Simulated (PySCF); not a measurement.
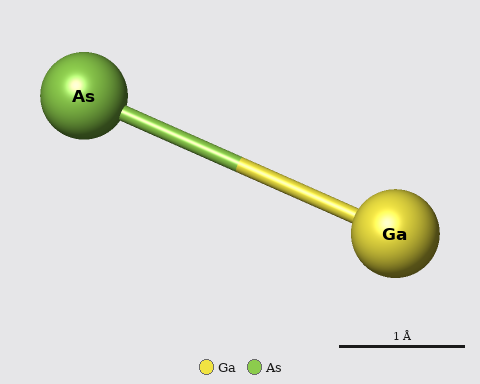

A diatomic species, drawn at its PBE0/3-21G (UKS) bond length. The species has charge +1 and is a spin quartet. Singly occupied orbitals: π↑↑ σ↑. Program: PySCF 2.14.0; non-relativistic.

Give the equilibrium distance, the harmonic wavenumber and the dissociation energy to ground-configuration atoms with BLYP/3-21G (UKS); CCSD(T)/3-21G (UHF); CCSD/3-21G (UHF); HF/3-21G (UHF); MN15/3-21G (UKS); PBE0/3-21G (UKS); r2SCAN/3-21G (UKS).

The species is GaAs⁺.

| level | r_e (Å) | ω_e (cm⁻¹) | D_e (eV) |
| --- | --- | --- | --- |
| BLYP/3-21G (UKS) | 2.756 | 134 | 0.76 |
| CCSD(T)/3-21G (UHF) | 3.165 | 65 | 0.27 |
| CCSD/3-21G (UHF) | 3.188 | 64 | 0.26 |
| HF/3-21G (UHF) | 3.331 | 55 | 0.19 |
| MN15/3-21G (UKS) | 2.884 | 106 | 0.62 |
| PBE0/3-21G (UKS) | 2.776 | 129 | 0.65 |
| r2SCAN/3-21G (UKS) | 2.701 | 144 | 0.77 |
